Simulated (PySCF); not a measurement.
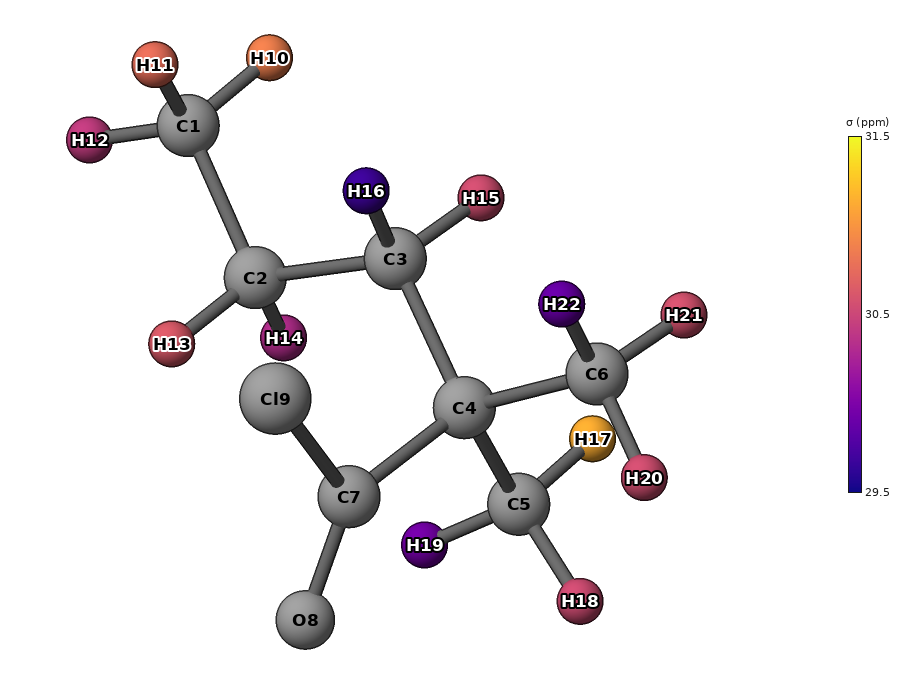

Atoms are coloured by their isotropic NMR shieldings (H only, the others grey). The geometry was computed by an optimisation with GFN2-xTB. No frequency run is at hand to confirm it as a minimum. Method: GIAO PBE0/pcSseg-1 NMR shielding, non-relativistic, gas phase (PySCF 2.14.0).

Give the isotropic NMR shieldings of the H atoms atom by atom.

| atom | σ (ppm) |
| --- | --- |
| H10 | 30.88 |
| H11 | 30.77 |
| H12 | 30.43 |
| H13 | 30.63 |
| H14 | 30.33 |
| H15 | 30.56 |
| H16 | 29.69 |
| H17 | 31.14 |
| H18 | 30.54 |
| H19 | 29.96 |
| H20 | 30.56 |
| H21 | 30.58 |
| H22 | 29.89 |

Cost: the PBE0/pcSseg-1 NMR shielding run behind this (22 atoms in its input) needed 2.2 min of wall time on one thread (processor not recorded).
